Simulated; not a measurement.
**Be2Zn2C: single-point calculation**

Be2Zn2C (P-3m1, 5 atoms in the cell), computed with DFT PBE, scalar-relativistic, plane waves, PAW, spin-polarised.

The structure was made by swapping elements on the sites of another compound; it need not be a known phase. It belongs to a series of runs on one base structure; here: Mn2ZnAs2 type (P-3m1, No. 164). Figures and captions count atoms from 1; the log counts them from 0 in places.

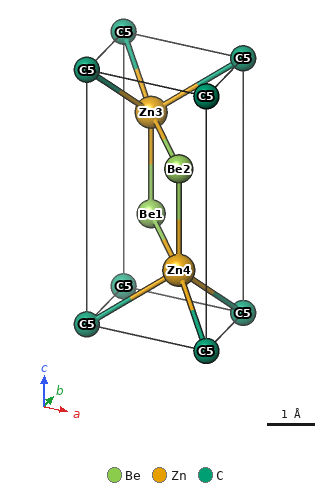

Figure 1. The input geometry (ball-and-stick view of the cell of the calculation, seen slightly off an axis; atoms are numbered from 1 in the order of the input). An atom can appear more than once, as a periodic image. Near neighbours in the periodic cell (some may lie outside the picture): Be has 4 Zn at 2.16 to 2.23 Å; Zn has 4 Be at 2.16 to 2.23 Å and 3 C at 2.40 Å; C has 6 Zn at 2.40 Å.

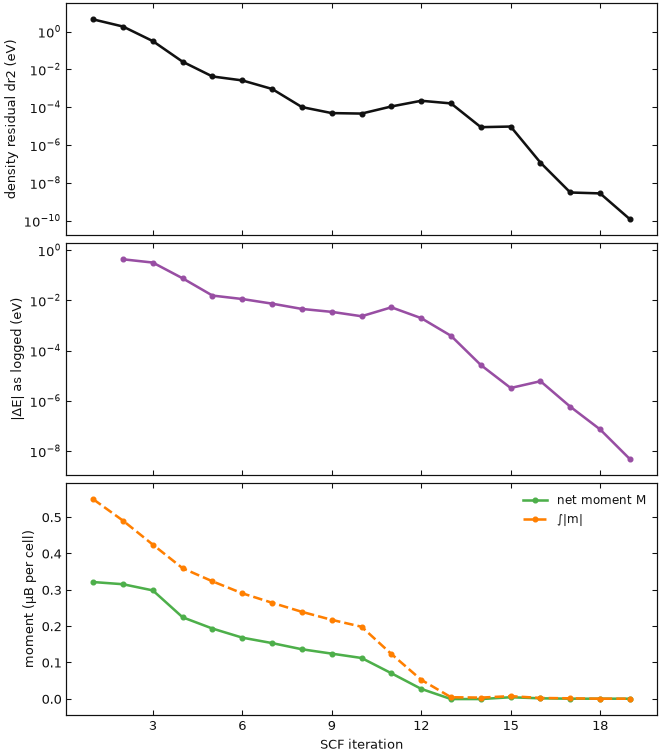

Figure 2. Convergence of the self-consistent field: density residual dr2, size of the energy change and magnetic moment against the SCF iteration. The residual falls unevenly and jumps up by a factor of two or more 2 times on the way down. The net moment goes from 0.3 to 0.0 μB per cell, and ∫|m| falls to zero.

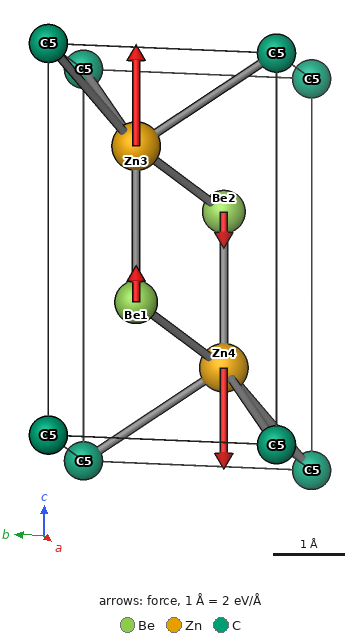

Figure 3. Forces on the atoms as red arrows (ball-and-stick view of the cell of the calculation, seen at an oblique angle; atoms are numbered from 1 in the order of the input). The largest act on Zn3, Zn4 (2.94 eV/Å); Be1, Be2 (1.08 eV/Å). The geometry is not a stationary point of this energy.

The input and output of the run follow.

### Input
```yaml
crystal:
  lattice:
    - [3.4937328146, 0.0, 0.0]
    - [-1.7468664073, 3.0256613715, 0.0]
    - [0.0, 0.0, 5.6015631916]
  atoms:
    - { symbol: Be, position: [0.3333333333, 0.6666666667, 0.36944] }
    - { symbol: Be, position: [0.6666666667, 0.3333333333, 0.63056] }
    - { symbol: Zn, position: [0.3333333333, 0.6666666667, 0.76793] }
    - { symbol: Zn, position: [0.6666666667, 0.3333333333, 0.23207] }
    - { symbol: C, position: [0.0, 0.0, 0.0], spin: 1.0 }
basis:
  ecutwfc: 420
kpoints:
  mp_grid: { grid: [6, 6, 4] }
hamiltonian:
  xc: pbe
scf:
  occupations: { method: gaussian, width: 0.1 }
  lower_state_search: "off"
output:
  forces: true
  stress: true
  eigenvalues: true
  populations: true
magnetization:
  spin_polarized: true
```

Launch command:
```bash
dft run input.yaml --threads 1 --pin off --max-ram 2560MiB --backend cpu --events-out ev --progress --plain --runs-dir out
```

### Output
```
Engine: dft, aarch64-unknown-linux-gnu
Pseudopotentials: kind: paw
Pseudopotential: Be, paw, valence charge 2, recommended cutoff 420 eV (normal), Be.paw
Pseudopotential: Zn, paw, valence charge 12, recommended cutoff 420 eV (normal), Zn.paw
Pseudopotential: C, paw, valence charge 4, recommended cutoff 420 eV (normal), C.paw
Functional definition: PBE
  parameter kappa = 0.804
  parameter beta = 0.06672455060314922
  exchange = pbe_x(kappa = kappa, mu = beta*pi^2/3)
  correlation = pbe_c(beta = beta)
Crystal: 5 atoms, lattice volume = 59.213 Å³
Basis set: ecut = 420 eV, 1117 PW (Γ), exchange–correlation on 48×48×80 points (8 copies of the dense FFT grid, shifted against one another)
Bands: 22, of which v1, the nominal top of the filled ones, is band 16 counted from 1 (15 counted from 0)
Symmetry: 12 space group operations
Space group: P-3m1 (ITA 164), of the structure as read, at distance tolerance 3.9e-5 Å
Magnetic group: BNS 164.85 (UNI 1315), of the structure as read, at distance tolerance 3.9e-5 Å
k-points: 24 of 144
Non-local potential: Be, projectors of the file, l = 0: 2, l = 1: 2, l = 2: 1
Non-local potential: Zn, projectors of the file, l = 0: 2, l = 1: 2, l = 2: 3, l = 3: 1
Non-local potential: C, projectors of the file, l = 0: 2, l = 1: 2, l = 2: 1
PAW form: soft (Blöchl's): semilocal exchange-correlation on the pseudo side does not see the compensation charge
PAW one-centre angular grid: Be, 110 points (default); XC on 64 Gauss nodes
PAW one-centre angular grid: Zn, 590 points (default); XC on 64 Gauss nodes
PAW one-centre angular grid: C, 110 points (default); XC on 64 Gauss nodes
Initial density: superposition of atomic densities (chi_scale 0.1, normalization cell, long waves kept (reshape's long-wave potential 0.15 eV rms))
Starting moments: Σ|m| = 1 μB on 1 of 5 sites
Initial wavefunctions: pseudopotential atomic-orbital guess
Functional: x = pbe(κ = 0.804, μ = 0.2195149727645171), c = pbe(β = 0.06672455060314922)
SCF iter   1: F=—  HF=-7069.207889 eV  |F-HF|=—  |Δ(HF+E_count)|=         —  Δρ=3.20e-2 (↑3.20e-2 ↓2.57e-2)  dr2=4.39e0  dr2_m=8.87e-2  M=0.321 μB ∫|m|=0.549 μB  β_m=0.30  ethr=3.10e-3  ⟨swp⟩=5.9  Hψ=5429  notcnv=0
preconditioner: auto → Kerker (q_TF=auto, 2.462 Å⁻¹)  [metal: Δε(μ)=0.032 eV  Ē_g=9.514 eV  σ=0.100 eV  W_gap=0.18  n_scr=22 (ndim 8)  ℏωp=27.3 eV  f_vac=0.000  D(μ)=1.46/eV (n_scr^D=8)]
spin=Collinear: Kerker preconditioning applied to the charge; magnetization (m = ρ↑ − ρ↓) channel mixes plain (no charge-response kernel on spin).
SCF iter   2: F=—  HF=-7068.777275 eV  |F-HF|=—  |Δ(HF+E_count)|=   4.31e-1  Δρ=1.97e-2 (↑1.97e-2 ↓1.68e-2)  dr2=1.84e0  dr2_m=5.23e-2  M=0.315 μB ∫|m|=0.490 μB  β_m=0.30  ethr=3.10e-3  ⟨swp⟩=3.0  Hψ=2208  notcnv=0  defer=71
SCF iter   3: F=—  HF=-7068.458677 eV  |F-HF|=—  |Δ(HF+E_count)|=   3.19e-1  Δρ=1.23e-2 (↑9.47e-3 ↓1.23e-2)  dr2=3.12e-1  dr2_m=3.41e-2  M=0.298 μB ∫|m|=0.424 μB  β_m=0.30  ethr=3.10e-3  ⟨swp⟩=2.4  Hψ=1520  notcnv=0  defer=71
SCF iter   4: F=—  HF=-7068.383327 eV  |F-HF|=—  |Δ(HF+E_count)|=   7.54e-2  Δρ=9.53e-3 (↑5.86e-3 ↓9.53e-3)  dr2=2.53e-2  dr2_m=2.92e-2  M=0.224 μB ∫|m|=0.359 μB  β_m=0.30  ethr=9.74e-4  ⟨swp⟩=3.1  Hψ=2380  notcnv=0  defer=68
SCF iter   5: F=—  HF=-7068.398822 eV  |F-HF|=—  |Δ(HF+E_count)|=   1.55e-2  Δρ=6.63e-3 (↑6.63e-3 ↓6.11e-3)  dr2=4.20e-3  dr2_m=2.08e-2  M=0.193 μB ∫|m|=0.323 μB  β_m=0.30  ethr=7.90e-5  ⟨swp⟩=2.3  Hψ=1746  notcnv=0  defer=68
SCF iter   6: F=—  HF=-7068.410126 eV  |F-HF|=—  |Δ(HF+E_count)|=   1.13e-2  Δρ=5.38e-3 (↑5.34e-3 ↓5.38e-3)  dr2=2.60e-3  dr2_m=1.48e-2  M=0.168 μB ∫|m|=0.290 μB  β_m=0.30  ethr=1.31e-5  ⟨swp⟩=1.7  Hψ=1246  notcnv=0  defer=68
SCF iter   7: F=—  HF=-7068.417513 eV  |F-HF|=—  |Δ(HF+E_count)|=   7.39e-3  Δρ=4.61e-3 (↑4.61e-3 ↓4.00e-3)  dr2=9.17e-4  dr2_m=1.00e-2  M=0.153 μB ∫|m|=0.264 μB  β_m=0.30  ethr=8.13e-6  ⟨swp⟩=2.0  Hψ=1754  notcnv=0  defer=68
SCF iter   8: F=—  HF=-7068.422059 eV  |F-HF|=—  |Δ(HF+E_count)|=   4.55e-3  Δρ=3.75e-3 (↑3.57e-3 ↓3.75e-3)  dr2=1.01e-4  dr2_m=7.24e-3  M=0.136 μB ∫|m|=0.239 μB  β_m=0.30  ethr=2.86e-6  ⟨swp⟩=1.9  Hψ=1623  notcnv=0  defer=68
SCF iter   9: F=—  HF=-7068.425540 eV  |F-HF|=—  |Δ(HF+E_count)|=   3.48e-3  Δρ=3.13e-3 (↑3.06e-3 ↓3.13e-3)  dr2=4.86e-5  dr2_m=5.19e-3  M=0.124 μB ∫|m|=0.217 μB  β_m=0.30  ethr=3.14e-7  ⟨swp⟩=2.0  Hψ=1748  notcnv=0  defer=68
Mixer restart at iter 9: flushing history
spin-set hold released at iteration 9 (site moments contracting): the magnetisation degrees of freedom join the quasi-Newton model from the next iteration; the mixer history was flushed
SCF iter  10: F=—  HF=-7068.427869 eV  |F-HF|=—  |Δ(HF+E_count)|=   2.33e-3  Δρ=2.68e-3 (↑2.62e-3 ↓2.68e-3)  dr2=4.58e-5  dr2_m=3.80e-3  M=0.112 μB ∫|m|=0.198 μB  β_m=0.37  ethr=1.52e-7  ⟨swp⟩=2.0  Hψ=1799  notcnv=0  defer=68
SCF iter  11: F=—  HF=-7068.433149 eV  |F-HF|=—  |Δ(HF+E_count)|=   5.28e-3  Δρ=1.49e-3 (↑1.49e-3 ↓1.21e-3)  dr2=1.09e-4  dr2_m=9.86e-4  M=0.070 μB ∫|m|=0.123 μB  β_m=0.68  ethr=1.43e-7  ⟨swp⟩=2.9  Hψ=2106  notcnv=0  defer=68
SCF iter  12: F=—  HF=-7068.435106 eV  |F-HF|=—  |Δ(HF+E_count)|=   1.96e-3  Δρ=6.59e-4 (↑6.59e-4 ↓3.38e-4)  dr2=2.18e-4  dr2_m=1.25e-4  M=0.027 μB ∫|m|=0.052 μB  β_m=0.84  ethr=1.43e-7  ⟨swp⟩=2.6  Hψ=2032  notcnv=0  defer=68
SCF iter  13: F=—  HF=-7068.435493 eV  |F-HF|=—  |Δ(HF+E_count)|=   3.87e-4  Δρ=3.05e-4 (↑2.95e-4 ↓3.05e-4)  dr2=1.58e-4  dr2_m=1.20e-5  M=-0.001 μB ∫|m|=0.004 μB  β_m=0.76  ethr=1.43e-7  ⟨swp⟩=2.5  Hψ=1930  notcnv=0  defer=69
SCF iter  14: F=—  HF=-7068.435466 eV  |F-HF|=—  |Δ(HF+E_count)|=   2.66e-5  Δρ=1.30e-4 (↑1.30e-4 ↓1.28e-4)  dr2=8.76e-6  dr2_m=5.91e-6  M=-0.001 μB ∫|m|=0.003 μB  β_m=0.77  ethr=1.43e-7  ⟨swp⟩=2.0  Hψ=1739  notcnv=0  defer=69
SCF iter  15: F=—  HF=-7068.435470 eV  |F-HF|=—  |Δ(HF+E_count)|=   3.25e-6  Δρ=9.52e-5 (↑9.52e-5 ↓4.41e-5)  dr2=9.44e-6  dr2_m=2.14e-6  M=0.004 μB ∫|m|=0.007 μB  β_m=0.89  ethr=2.74e-8  ⟨swp⟩=2.0  Hψ=1763  notcnv=0  defer=69
SCF iter  16: F=—  HF=-7068.435476 eV  |F-HF|=—  |Δ(HF+E_count)|=   6.05e-6  Δρ=2.27e-5 (↑2.27e-5 ↓1.88e-5)  dr2=1.16e-7  dr2_m=2.01e-7  M=0.001 μB ∫|m|=0.002 μB  β_m=0.94  ethr=2.74e-8  ⟨swp⟩=2.0  Hψ=1738  notcnv=0  defer=69
iter 17 did not close the SCF: its close was put off for a magnetic moment that had not settled (scf_convergence_deferred on its scf_iter line)
SCF iter  17: F=-7068.435476 eV  HF=-7068.435476 eV  |F-HF|=1.64e-8  |Δ(HF+E_count)|=   5.83e-7  Δρ=6.57e-6 (↑6.50e-6 ↓6.57e-6)  dr2=3.07e-9  dr2_m=2.25e-8  M=0.000 μB ∫|m|=0.001 μB  β_m=0.91  ethr=3.13e-10  ⟨swp⟩=9.3  Hψ=5338  notcnv=0
iter 18 did not close the SCF: its close was put off for a magnetic moment that had not settled (scf_convergence_deferred on its scf_iter line)
SCF iter  18: F=-7068.435476 eV  HF=-7068.435476 eV  |F-HF|=1.51e-10  |Δ(HF+E_count)|=   7.27e-8  Δρ=2.29e-6 (↑1.34e-6 ↓2.29e-6)  dr2=2.75e-9  dr2_m=1.51e-9  M=0.000 μB ∫|m|=0.000 μB  β_m=0.96  ethr=9.60e-12  ⟨swp⟩=1.8  Hψ=3420  notcnv=0
SCF iter  19: F=-7068.435476 eV  HF=-7068.435476 eV  |F-HF|=2.09e-11  |Δ(HF+E_count)|=   4.77e-9  Δρ=2.89e-7 (↑2.89e-7 ↓2.40e-7)  dr2=1.18e-10  dr2_m=2.68e-11  M=0.000 μB ∫|m|=0.000 μB  ethr=8.58e-12  ⟨swp⟩=1.1  Hψ=3006  notcnv=0
WARN: the starting moments were not kept: the SCF closed with an absolute magnetisation of 1.5e-5 μB, where they sum to 1 μB in size (1 site). That is at most 0.1 of that sum. Measured as dr2_m measures the in/out step, that magnetisation stands 2.1e-11 eV from none, at or under the dr2_threshold of 1.0e-7 eV: it is no larger than a step whose dr2_m would equal this threshold. The system may hold no moment; this SCF shows only that its start led to no more than that. To try another start: raise the starting moments (crystal.atoms[].spin, magnetization.per_species, magnetization.initial_magnetization, or on a non-collinear deck that types none of these the spinor_matrix: blocks that start its atoms; where the total moment is fixed, keep their sum and leave initial_magnetization as it is; typed ones take the place of any that the run laid by itself, positive ones on a crystal's lanthanoids without a Hubbard term where scf.initial_density.shell_occupations: [] is typed) or, if the notice of its spin-set hold's release reads "site moments contracting" or "site moments show no strong build", lengthen the hold (scf.mixing.spin_hold: { on: { confirm: 4 } }). Each may lead to a state that holds a moment. A second SCF, from the converged charge density, with the starting moments and any scf.initial_density.shell_occupations laid on it anew, would have followed, and was not run: the deck does not ask for one (magnetization.retry_lost_moments is false, the default). To let it run, set magnetization.retry_lost_moments: true and run the deck again, where that key's refused combinations let it; where memory then withholds it, that run's warning says so.
SCF 1 converged in 19 iterations: F = -7068.435476 eV  dr2 = 1.18e-10
  greatest PAW one-centre occupation: 0.983 electrons in one spin orbital (limit 2), on the Zn atom at site 3 (counted from 0), in its partial waves of l = 2
SCF converged after 19 iterations
Magnetization: 0.0000 μB (16.0000 up, 16.0000 down)
Absolute magnetization: 0.0000 μB (∫|ρ↑−ρ↓|, with the PAW one-centre terms)
Spin contamination: 0.0000 ħ² per cell (⟨S²⟩ above its minimum at these occupations)
Per-site moments (μB) at R_I (Å): [(2.0251778499659946e-6, 0.8905446851019438), (2.025177849992761e-6, 0.8905446851019438), (1.9262033955761624e-7, 0.8905446851019438), (1.9262033940694051e-7, 0.8905446851019438), (-3.0516115359537567e-6, 0.9898801440510487)]
Free energy (F): -7068.435476 eV
Harris-Foulkes:  -7068.435476 eV  (|F-HF|=2.09e-11)
Internal energy: -7068.425202 eV  (E = F + TS)
E sigma→0 (E₀):  -7068.430339 eV
Entropy (-TS):   -0.010274 eV (-2.055 meV/atom)
Fermi energy:    8.337684 eV
--- Per-component energies (eV) ---
  E_band       = 60.214862
  E_kinetic    = 378.906520
  E_local      = -3647.479113  (includes V_loc(G=0)·N_el)
  E_nonlocal   = 1251.676606
  E_hartree    = 1529.425806
  E_xc         = -360.383221
  E_vxc        = -202.867485  (∫ρ·V_xc dr)
  E_paw        = -3859.390468  (= ΣΔE_a)
  E_vpaw       = -778.872673  (= ΣTr[D̂ρ^β])
  E_aug_tail   = -0.000676  (compensation charges beyond the density's cutoff)
  E_ewald      = -2361.180656
  E_smearing   = -0.010274  (= −TS)
  E_closure    = -0.000000  (closes the sum)
  Σ components = -7068.435476   (vs F -7068.435476, Δ=0.00e0)
--- Forces (eV/Å), atoms counted from 1 ---
  atom   1  Be     0.00000000     0.00000000     1.08318277
  atom   2  Be     0.00000000    -0.00000000    -1.08318277
  atom   3  Zn    -0.00000000     0.00000000     2.93571252
  atom   4  Zn    -0.00000000    -0.00000000    -2.93571252
  atom   5  C      0.00000000     0.00000000     0.00000000
  max |Σ_I F_I| component: 1.85e-17 eV/Å
--- Stress (GPa, compression-positive) ---
        4.162007      -0.000000       0.000000
        0.000000       4.162007       0.000000
        0.000000       0.000000      -8.351852
  P = ⅓ Tr σ = -0.0093 GPa (-0.093 kbar)
--- Band table (eV; the first three rows and the last of 48) ---
  k-point 0 ↑: bands = ["-3.4636", "0.1698", "0.4501", "0.5092", "0.5092", "0.5901", "0.5901", "0.8187", "0.8187", "0.9601", "0.9601", "1.4091", "2.6724", "8.8756", "8.8756", "10.0470", "10.7935", "11.0835", "11.0835", "14.5412", "14.5412", "16.4513"]
  k-point 1 ↑: bands = ["-3.3441", "-0.2265", "0.4441", "0.4606", "0.4606", "0.6284", "0.6284", "0.8346", "0.8346", "0.8796", "0.9562", "0.9562", "4.1158", "8.5985", "8.8601", "8.8601", "11.2695", "11.2695", "11.8819", "14.2485", "14.2485", "14.9625"]
  k-point 2 ↑: bands = ["-3.1999", "-0.6771", "0.4308", "0.4308", "0.4424", "0.6432", "0.6432", "0.7544", "0.8621", "0.8621", "0.9453", "0.9453", "6.0338", "6.7426", "8.8459", "8.8459", "11.4939", "11.4939", "13.1755", "13.3598", "13.9107", "13.9107"]
  k-point 23 ↓: bands = ["-1.4446", "0.4496", "0.4496", "0.6185", "0.6385", "0.6385", "0.7200", "0.8446", "0.9162", "0.9162", "1.5439", "3.5686", "3.5686", "4.4393", "4.4393", "4.6757", "10.1598", "10.7528", "10.7528", "11.3006", "14.0056", "14.0056"]
--- Löwdin populations: 5 sites ---
  site symbol       q [e]    m [muB]
     0     Be      1.1611     0.0000
     1     Be      1.1611     0.0000
     2     Zn     11.1242     0.0000
     3     Zn     11.1242     0.0000
     4      C      5.6299    -0.0000
  spilling = 0.056236 (of n_electrons = 32.000000)
```

### File populations.tsv
```
# site	symbol	l	j	q_up	q_dn
# orbitals = lowdin
# n_electrons = 32.000000
# spilling = 0.056236
0	Be	0_2S	-	0.580535	0.580533
1	Be	0_2S	-	0.580535	0.580533
2	Zn	0_4S	-	0.598199	0.598199
2	Zn	2_3D	-	4.963911	4.963911
3	Zn	0_4S	-	0.598199	0.598199
3	Zn	2_3D	-	4.963911	4.963911
4	C	0_2S	-	0.924152	0.924152
4	C	1_2P	-	1.890788	1.890792
```

### Summary

| quantity | value |
| --- | --- |
| outcome | converged |
| space group (tolerance 0.01 Å) | P-3m1 (164) |
| electrons treated | 32 |
| free energy | −7068.4355 eV |
| Fermi energy | 8.338 eV |
| gap on the k-point mesh | none (metallic) |
| net moment of the cell | 0.00 μB |
| integrated absolute moment | 0.00 μB |
| pressure | −0.01 GPa |
| largest force (length of the vector) | 2.936 eV/Å |
| hardware | 1 thread of Arm Neoverse V2, 24 GiB of memory available, shared host |
| wall time | 8.9 s |
| peak memory | 0.35 GiB |

### Remarks

The program warns: some starting moments were not kept.
